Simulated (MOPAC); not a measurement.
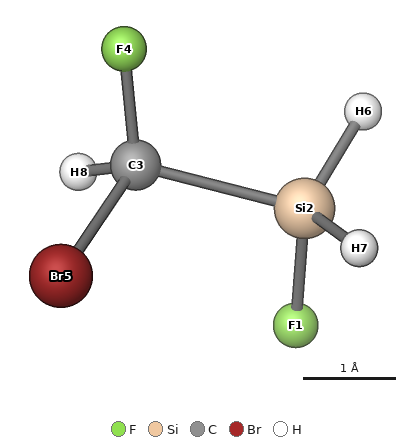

**Figure 1.** The structure as given in the input (ball-and-stick view, seen at a tilt; atoms are numbered from 1 in the order of the input). Bond lengths as drawn: Br–C 1.97 Å, C–F 1.36 Å, C–H 1.09 Å, C–Si 1.93 Å, F–Si 1.60 Å and H–Si 1.45 Å.

## Geometry relaxation of CH3BrF2Si (part 1 of 2)

System: CH3BrF2Si.
Method: PM7, closed shell, dispersion built in, COSMO solvent (MOPAC 23.2.5).

Some settings of this run were made unusual or wrong on purpose. The geometry comes from this level: GFN2-xTB.

Log:
```
MOPAC v23.2.5
PM7 CALCULATION RESULTS

 *  PM7        - The PM7 Hamiltonian to be used
 *  EPS=0.5    - USE COSMO IMPLICIT SOLVATION MODEL
 *  LBFGS      - USE THE LBFGS GEOMETRY OPTIMIZER
 *  THREADS=1  - MULTI-THREADING NOT USED
 *  CYCLES=    - DO A MAXIMUM OF 30 STEPS
 *  GNORM      - EXIT WHEN GRADIENT NORM DROPS BELOW 1.000
 *  ITRY=      - DO A MAXIMUM OF    79 ITERATIONS FOR SCF
 *  AUX        - OUTPUT AUXILIARY INFORMATION
PM7 CYCLES=30 GNORM=1 EPS=0.5 LBFGS ITRY=79 THREADS=1 AUX(PRECISION=6)
 PM7 optimise

   ATOM   CHEMICAL          X               Y               Z
  NUMBER   SYMBOL      (ANGSTROMS)     (ANGSTROMS)     (ANGSTROMS)

     1       F         -1.43725000  *   1.44512000  *   0.10218000  *
     2      Si         -0.01279000  *   0.85169000  *   0.53967000  *
     3       C          0.02018000  *  -0.87669000  *  -0.31596000  *
     4       F          0.96409000  *  -1.69031000  *   0.23210000  *
     5      Br          0.43804000  *  -0.67671000  *  -2.22962000  *
     6       H         -0.05070000  *   0.65620000  *   1.97650000  *
     7       H          1.00888000  *   1.70809000  *  -0.02621000  *
     8       H         -0.93044000  *  -1.41739000  *  -0.27866000  *

          CARTESIAN COORDINATES

    NO.       ATOM           X           Y           Z

     1         F         -1.4373      1.4451      0.1022
     2        Si         -0.0128      0.8517      0.5397
     3         C          0.0202     -0.8767     -0.3160
     4         F          0.9641     -1.6903      0.2321
     5        Br          0.4380     -0.6767     -2.2296
     6         H         -0.0507      0.6562      1.9765
     7         H          1.0089      1.7081     -0.0262
     8         H         -0.9304     -1.4174     -0.2787

           Empirical Formula: C H3 F2 Si Br  =     8 atoms

      MOLECULAR POINT GROUP   :   C1

      RHF CALCULATION, NO. OF DOUBLY OCCUPIED LEVELS = 16

          Geometry optimization using L-BFGS
 CYCLE:     1 TIME:   0.016 TIME LEFT:  2.00D  GRAD.:    66.177 HEAT: -145.6066
 CYCLE:     2 TIME:   0.008 TIME LEFT:  2.00D  GRAD.:    65.295 HEAT: -145.6500
 CYCLE:     3 TIME:   0.012 TIME LEFT:  2.00D  GRAD.:    19.057 HEAT: -147.5666
 CYCLE:     4 TIME:   0.008 TIME LEFT:  2.00D  GRAD.:    65.391 HEAT: -145.6498
 CYCLE:     5 TIME:   0.008 TIME LEFT:  2.00D  GRAD.:    19.107 HEAT: -147.5663
 CYCLE:     6 TIME:   0.008 TIME LEFT:  2.00D  GRAD.:    16.090 HEAT: -147.7825
 CYCLE:     7 TIME:   0.012 TIME LEFT:  2.00D  GRAD.:    15.216 HEAT: -148.3369
 CYCLE:     8 TIME:   0.008 TIME LEFT:  2.00D  GRAD.:    31.074 HEAT: -148.4048
 CYCLE:     9 TIME:   0.012 TIME LEFT:  2.00D  GRAD.:     8.639 HEAT: -148.6156
 CYCLE:    10 TIME:   0.008 TIME LEFT:  2.00D  GRAD.:     6.665 HEAT: -148.6607
 CYCLE:    11 TIME:   0.008 TIME LEFT:  2.00D  GRAD.:     8.044 HEAT: -148.7353
 CYCLE:    12 TIME:   0.008 TIME LEFT:  2.00D  GRAD.:     5.732 HEAT: -148.7942
 CYCLE:    13 TIME:   0.012 TIME LEFT:  2.00D  GRAD.:     3.526 HEAT: -148.8363
 CYCLE:    14 TIME:   0.008 TIME LEFT:  2.00D  GRAD.:     3.190 HEAT: -148.8556
 CYCLE:    15 TIME:   0.012 TIME LEFT:  2.00D  GRAD.:     2.756 HEAT: -148.8670
 CYCLE:    16 TIME:   0.008 TIME LEFT:  2.00D  GRAD.:     1.833 HEAT: -148.8793
 CYCLE:    17 TIME:   0.008 TIME LEFT:  2.00D  GRAD.:     1.759 HEAT: -148.8841
 CYCLE:    18 TIME:   0.008 TIME LEFT:  2.00D  GRAD.:     2.958 HEAT: -148.8870
 CYCLE:    19 TIME:   0.012 TIME LEFT:  2.00D  GRAD.:     1.218 HEAT: -148.8921
 CYCLE:    20 TIME:   0.008 TIME LEFT:  2.00D  GRAD.:     0.662 HEAT: -148.8931

 -------------------------------------------------------------------------------
 PM7 CYCLES=30 GNORM=1 EPS=0.5 LBFGS ITRY=79 THREADS=1 AUX(PRECISION=6)
 PM7 optimise

     HERBERTS TEST WAS SATISFIED IN BFGS
     SCF FIELD WAS ACHIEVED

                              PM7 CALCULATION

          FINAL HEAT OF FORMATION =       -148.89311 KCAL/MOL =    -622.96878 KJ/MOL
          VAN DER WAALS AREA      =        130.88 SQUARE ANGSTROMS

          DIELECTRIC ENERGY       =          0.07370 EV

          GRADIENT NORM           =          0.66165          =       0.23393 PER ATOM
          IONIZATION POTENTIAL    =         10.369990 EV
          HOMO LUMO ENERGIES (EV) =        -10.370 -0.225
          NO. OF FILLED LEVELS    =         16
          MOLECULAR WEIGHT        =        161.0210         POINT GROUP:  C1

          MOLECULAR DIMENSIONS (Angstroms)

            Atom       Atom       Distance
            H     6   Br     5     4.42876
            F     1    F     4     3.72845
            H     7    H     8     3.44687

          SCF CALCULATIONS        =         22

          WALL-CLOCK TIME         =      0.199 SECONDS
          COMPUTATION TIME        =      0.175 SECONDS

   ATOM   CHEMICAL          X               Y               Z
  NUMBER   SYMBOL      (ANGSTROMS)     (ANGSTROMS)     (ANGSTROMS)

     1       F         -1.44426012  *   1.46845940  *   0.11083760  *
     2      Si         -0.06880498  *   0.82474659  *   0.49699597  *
     3       C         -0.00967465  *  -0.84693562  *  -0.33240167  *
     4       F          0.98912560  *  -1.54502011  *   0.23883634  *
     5      Br          0.44819075  *  -0.75137075  *  -2.24292601  *
     6       H          0.00978806  *   0.62597881  *   1.94331692  *
     7       H          1.04486199  *   1.66711471  *   0.06579012  *
     8       H         -0.96921660  *  -1.44297296  *  -0.28044922  *

                             CARTESIAN COORDINATES

   1    F       -1.444260119     1.468459398     0.110837598
   2   Si       -0.068804979     0.824746586     0.496995967
   3    C       -0.009674648    -0.846935619    -0.332401671
   4    F        0.989125604    -1.545020109     0.238836338
   5   Br        0.448190745    -0.751370749    -2.242926010
   6    H        0.009788056     0.625978815     1.943316920
   7    H        1.044861993     1.667114709     0.065790120
   8    H       -0.969216596    -1.442972962    -0.280449222

           Empirical Formula: C H3 F2 Si Br  =     8 atoms

      MOLECULAR POINT GROUP   :   C1

                  EIGENVALUES
 -41.77298 -40.92840 -26.67894 -23.36384 -18.65983 -17.83579 -17.16189 -16.90058
 -16.57095 -15.80696 -15.38172 -13.88355 -13.09289 -12.33085 -10.62002 -10.36999
  -0.22460   0.06761   0.62074   1.62714   2.39580   4.06338   6.09082  20.96819
  21.08759  21.64104  21.89835  22.51393 255.65880 255.73208 255.76782 256.53379
 256.53633

              NET ATOMIC CHARGES AND DIPOLE CONTRIBUTIONS

  ATOM NO.   TYPE          CHARGE      No. of ELECS.   s-Pop       p-Pop       d-Pop
    1          F          -0.323329        7.3233     1.92066     5.40267
    2         Si           0.286594        3.7134     0.88312     2.60973     0.22056
    3          C          -0.083774        4.0838     1.15788     2.92590
    4          F          -0.154428        7.1544     1.96680     5.18763
    5         Br          -0.059503        7.0595     1.95830     5.09749     0.00371
    6          H           0.083389        0.9166     0.91661
    7          H           0.086117        0.9139     0.91388
    8          H           0.164933        0.8351     0.83507
 DIPOLE           X         Y         Z       TOTAL
 POINT-CHG.     0.959     0.354     1.693     1.977
 HYBRID        -0.871    -0.346    -0.514     1.069
 SUM            0.088     0.007     1.179     1.183

          ATOMIC ORBITAL ELECTRON POPULATIONS

     Atom    s        px        py        pz      x^2-y^2     xz        z^2       yz        xy
    1  F   1.92066   1.61726   1.87038   1.91503
    2 Si   0.88312   0.73063   0.84867   1.03044   0.05015   0.03243   0.05090   0.03059   0.05649
    3  C   1.15788   0.95962   1.07691   0.88936
    4  F   1.96680   1.56861   1.77784   1.84118
    5 Br   1.95830   1.94541   1.98769   1.16439   0.00006   0.00091   0.00188   0.00079   0.00007
    6  H   0.91661
    7  H   0.91388
    8  H   0.83507

 *                    *
 * JOB ENDED NORMALLY *
 *                    *

 TOTAL JOB TIME:             0.20 SECONDS

 == MOPAC DONE ==
```

Trajectory as extended XYZ (Å, eV, eV/Å), 20 frames, from step=0 to step=19:
```
8
Properties=species:S:1:pos:R:3:forces:R:3 step=0 energy=-6.31410
F    -1.4372    1.4451    0.1022    0.9361  -0.3958   0.3036
Si   -0.0128    0.8517    0.5397   -1.3815  -0.6667  -0.9758
C     0.0202   -0.8767   -0.3160    1.0371   0.4120   0.6473
F     0.9641   -1.6903    0.2321   -0.4182   0.8792  -0.4583
Br    0.4380   -0.6767   -2.2296    0.1161  -0.1167   0.1317
H    -0.0507    0.6562    1.9765    0.2386   0.0477   0.1510
H     1.0089    1.7081   -0.0262    0.2908   0.0877   0.1776
H    -0.9304   -1.4174   -0.2787   -0.8190  -0.2474   0.0230
8
Properties=species:S:1:pos:R:3:forces:R:3 step=1 energy=-6.31598
F    -1.4370    1.4450    0.1022    0.9220  -0.3909   0.2989
Si   -0.0131    0.8515    0.5394   -1.3625  -0.6640  -0.9658
C     0.0204   -0.8766   -0.3158    1.0152   0.4131   0.6378
F     0.9640   -1.6901    0.2320   -0.4056   0.8688  -0.4506
Br    0.4381   -0.6767   -2.2296    0.1163  -0.1164   0.1309
H    -0.0506    0.6562    1.9765    0.2384   0.0479   0.1470
H     1.0089    1.7081   -0.0262    0.2873   0.0848   0.1792
H    -0.9306   -1.4174   -0.2787   -0.8110  -0.2432   0.0226
8
Properties=species:S:1:pos:R:3:forces:R:3 step=2 energy=-6.39909
F    -1.4204    1.4368    0.1074   -0.2909   0.0511  -0.1062
Si   -0.0397    0.8317    0.5169    0.2398  -0.2494  -0.0040
C     0.0319   -0.8612   -0.3039   -0.2644  -0.0031  -0.0399
F     0.9635   -1.6714    0.2247    0.1698   0.3457  -0.0295
Br    0.4422   -0.6805   -2.2259    0.1070  -0.0878   0.0676
H    -0.0427    0.6580    1.9774    0.2080   0.0434  -0.1896
H     1.0151    1.7079   -0.0184   -0.0084  -0.1665   0.2841
H    -0.9499   -1.4214   -0.2782   -0.1609   0.0667   0.0175
8
Properties=species:S:1:pos:R:3:forces:R:3 step=3 energy=-6.31597
F    -1.4370    1.4450    0.1022    0.9242  -0.3885   0.3012
Si   -0.0131    0.8515    0.5394   -1.3656  -0.6656  -0.9678
C     0.0204   -0.8766   -0.3158    1.0143   0.4175   0.6428
F     0.9640   -1.6901    0.2320   -0.4042   0.8652  -0.4567
Br    0.4381   -0.6767   -2.2296    0.1166  -0.1183   0.1320
H    -0.0506    0.6562    1.9765    0.2382   0.0479   0.1469
H     1.0089    1.7081   -0.0262    0.2871   0.0847   0.1790
H    -0.9306   -1.4174   -0.2787   -0.8105  -0.2428   0.0226
8
Properties=species:S:1:pos:R:3:forces:R:3 step=4 energy=-6.39908
F    -1.4204    1.4369    0.1075   -0.2937   0.0521  -0.1072
Si   -0.0398    0.8316    0.5169    0.2435  -0.2480  -0.0014
C     0.0319   -0.8611   -0.3039   -0.2636  -0.0069  -0.0416
F     0.9635   -1.6714    0.2246    0.1686   0.3469  -0.0296
Br    0.4422   -0.6805   -2.2259    0.1067  -0.0875   0.0679
H    -0.0427    0.6580    1.9774    0.2079   0.0434  -0.1902
H     1.0151    1.7079   -0.0184   -0.0090  -0.1670   0.2843
H    -0.9499   -1.4214   -0.2782   -0.1605   0.0671   0.0178
8
Properties=species:S:1:pos:R:3:forces:R:3 step=5 energy=-6.40846
F    -1.4231    1.4368    0.1064   -0.1392  -0.0159  -0.0628
Si   -0.0390    0.8257    0.5144    0.0718  -0.0509   0.0088
C     0.0299   -0.8602   -0.3030   -0.3666  -0.0046  -0.1373
F     0.9654   -1.6634    0.2230    0.2411   0.2207   0.0381
Br    0.4444   -0.6823   -2.2244    0.0938  -0.0845   0.0389
H    -0.0385    0.6589    1.9745    0.1968   0.0284  -0.1670
H     1.0156    1.7052   -0.0130    0.0012  -0.1617   0.2607
H    -0.9547   -1.4208   -0.2779   -0.0989   0.0685   0.0206
8
Properties=species:S:1:pos:R:3:forces:R:3 step=6 energy=-6.43250
F    -1.4292    1.4322    0.1028   -0.0208  -0.0527  -0.0281
Si   -0.0444    0.8081    0.5034   -0.1163   0.3848   0.1435
C     0.0099   -0.8563   -0.3060   -0.0020  -0.3034  -0.1526
F     0.9815   -1.6278    0.2192   -0.1208   0.2170   0.0005
Br    0.4552   -0.6920   -2.2183    0.0209  -0.0718  -0.0828
H    -0.0163    0.6626    1.9595    0.1332  -0.0332  -0.0450
H     1.0190    1.6904    0.0150    0.0534  -0.1122   0.1384
H    -0.9757   -1.4172   -0.2756    0.0524  -0.0284   0.0262
8
Properties=species:S:1:pos:R:3:forces:R:3 step=7 energy=-6.43544
F    -1.4369    1.4274    0.0982   -0.0509   0.0116  -0.0149
Si   -0.0520    0.8138    0.5034   -0.1890   0.0079  -0.0812
C    -0.0001   -0.8701   -0.3141   -0.5540   0.7339  -0.3104
F     0.9832   -1.5897    0.2153    0.5258  -0.5023   0.4191
Br    0.4636   -0.7024   -2.2185   -0.0323  -0.0693  -0.1665
H     0.0060    0.6634    1.9472    0.0614  -0.0630   0.1572
H     1.0243    1.6746    0.0414    0.1663   0.0355  -0.0005
H    -0.9881   -1.4169   -0.2728    0.0727  -0.1544  -0.0029
8
Properties=species:S:1:pos:R:3:forces:R:3 step=8 energy=-6.44458
F    -1.4367    1.4283    0.0986   -0.0705   0.0217  -0.0191
Si   -0.0527    0.8133    0.5028   -0.1076   0.0728  -0.0119
C    -0.0021   -0.8628   -0.3154   -0.0389   0.1778  -0.0716
F     0.9862   -1.5978    0.2189   -0.0116  -0.0407   0.1062
Br    0.4622   -0.7018   -2.2201   -0.0298  -0.0706  -0.1166
H     0.0039    0.6626    1.9502    0.0636  -0.0528   0.0899
H     1.0254    1.6769    0.0381    0.1152  -0.0021   0.0305
H    -0.9861   -1.4186   -0.2731    0.0795  -0.1061  -0.0073
```
